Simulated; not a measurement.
**C2H12BNSi2: density, localisation and related maps**

Input file:

```
crystal:
  periodic: [false, false, false]
  atoms:
    - {symbol: B, position_ang: [-1.340298, -0.985406, -1.313502]}
    - {symbol: N, position_ang: [-0.392165, -0.456314, -0.436928]}
    - {symbol: C, position_ang: [1.001354, -0.264721, -0.850736]}
    - {symbol: C, position_ang: [1.872987, -1.457737, -0.510679]}
    - {symbol: Si, position_ang: [-0.813449, 0.068055, 1.184922]}
    - {symbol: Si, position_ang: [-0.913322, 2.408728, 1.291168]}
    - {symbol: H, position_ang: [-1.010712, -1.266760, -2.432661]}
    - {symbol: H, position_ang: [-2.465955, -1.143683, -0.936225]}
    - {symbol: H, position_ang: [1.402499, 0.637579, -0.373418]}
    - {symbol: H, position_ang: [1.017961, -0.082566, -1.927813]}
    - {symbol: H, position_ang: [1.513845, -2.349697, -1.028513]}
    - {symbol: H, position_ang: [2.907255, -1.277061, -0.813057]}
    - {symbol: H, position_ang: [1.863442, -1.661060, 0.562494]}
    - {symbol: H, position_ang: [-2.116134, -0.532668, 1.560204]}
    - {symbol: H, position_ang: [0.233204, -0.406360, 2.135050]}
    - {symbol: H, position_ang: [0.370243, 3.006931, 0.829744]}
    - {symbol: H, position_ang: [-1.160905, 2.854612, 2.689819]}
    - {symbol: H, position_ang: [-2.007453, 2.919330, 0.421930]}
basis:
  gaussian: {orbitals: def2-TZVPP}
hamiltonian: {xc: pbe0, dispersion: d4}
output: {orbitals: {seedname: orbitals}}
```

Launched as:

```sh
dft run in.yaml --threads 4 --pin off --events-out ev --progress --plain --max-ram 11315MiB
```

Geometry: PBE0-D4/def2-TZVP.

These are results of an electronic-structure code, RKS PBE0-D4/def2-TZVPP, not measurements.

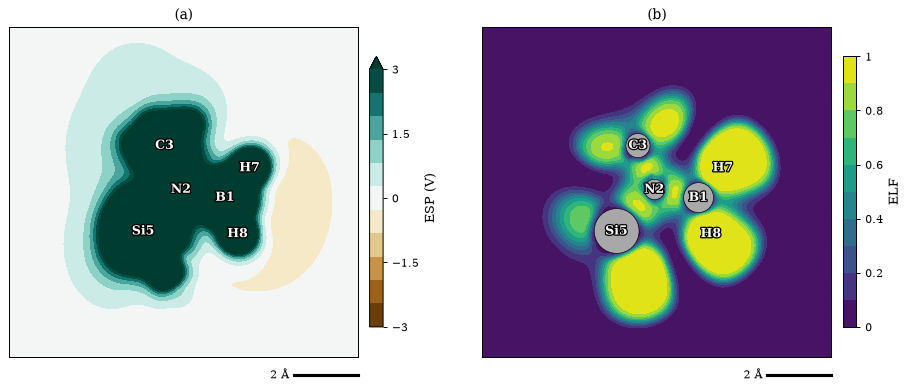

Figure 1. (a) molecular electrostatic potential; (b) electron localisation function on the plane of atoms B1, N2 and C3. Grey discs cover the atomic cores in the ELF map.

Question: What does the map show?

Answer:
- Atoms in the plane: B, N, C, Si and H.
- B–N (1.40 Å): the ELF peaks at about 0.90 between the atoms, as expected for a polar covalent bond.
- C–N (1.47 Å): the ELF peaks at about 0.90 between the atoms; localised, covalent bonding.
- Si–N (1.76 Å): the ELF peaks at about 0.90 between the atoms (a shared but strongly polarised pair).
- B–H (1.20 Å): the ELF climbs to about 1 towards the hydrogen, as it does in any bond to H; an ordinary covalent bond to hydrogen.
- In this plane, outside the dense part of the molecule, the potential is most negative (−0.6 V) near H8.

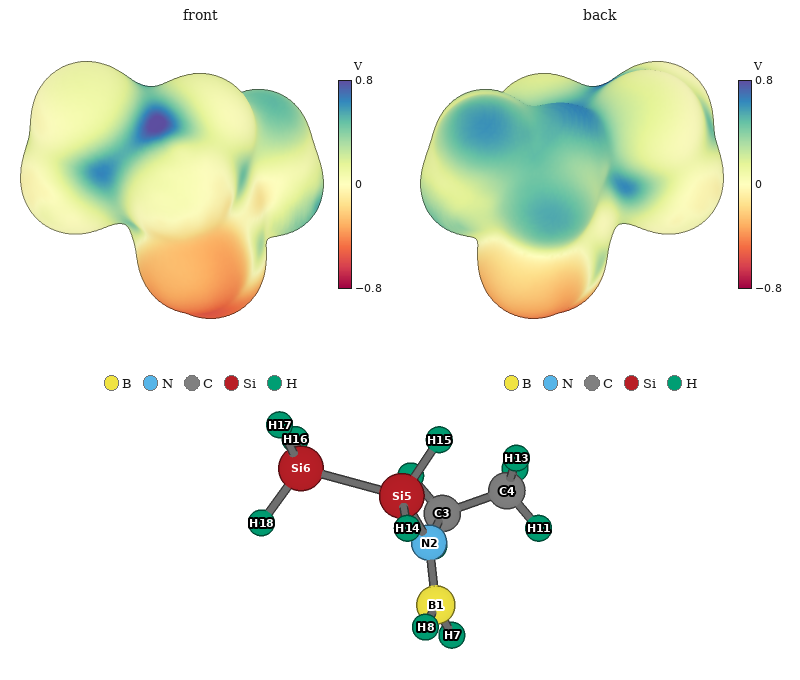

Figure 2. The electrostatic potential painted on the density surface at 0.001 e/bohr³, seen from the front and from behind; red is negative and blue positive. The bare structure is drawn below in the same view.

Question: Which sites attract a positive test charge, and which a negative one?

Answer: A positive charge is drawn to the negative regions and a negative charge to the positive ones. The most negative region (about −0.5 V, or −12 kcal/mol for a unit charge) lies over H8, the most positive (about +0.7 V, or +16 kcal/mol for a unit charge) over Si5.

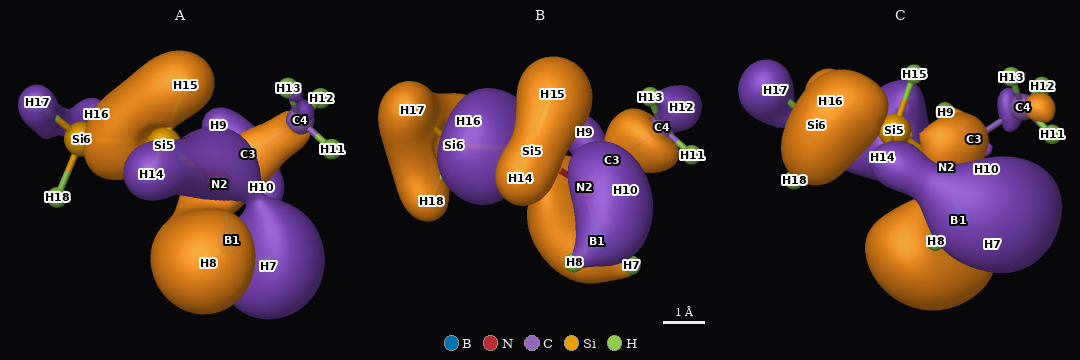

Figure 3. Three frontier orbitals at ±0.06 Å⁻³ᐟ² (orange and purple are the two phases), in no order.

Question: Which picture is the HOMO−1, the HOMO and the LUMO?

Answer: A is the HOMO−1 (−8.69 eV). It lies mainly on B1 (about 25 %), H7 (about 20 %), H8 (about 15 %), N2 (about 15 %) and Si5 (about 10 %). B is the HOMO (−7.53 eV). It lies mainly on N2 (about 25 %), Si6 (about 20 %), Si5 (about 15 %) and B1 (about 10 %). C is the LUMO (−0.31 eV). It lies mainly on B1 (about 40 %), Si5 (about 10 %), N2 (about 10 %), Si6 (about 10 %), H7 (about 5 %) and H8 (about 5 %).

Question: What is the HOMO–LUMO gap?

Answer: 7.22 eV between the orbital energies.

Time and hardware: the PBE0-D4/def2-TZVPP single point behind this (18 atoms in its input) took 7.5 s (wall time) on 4 threads of Arm Neoverse V2. The host was shared, and the program was a development build.
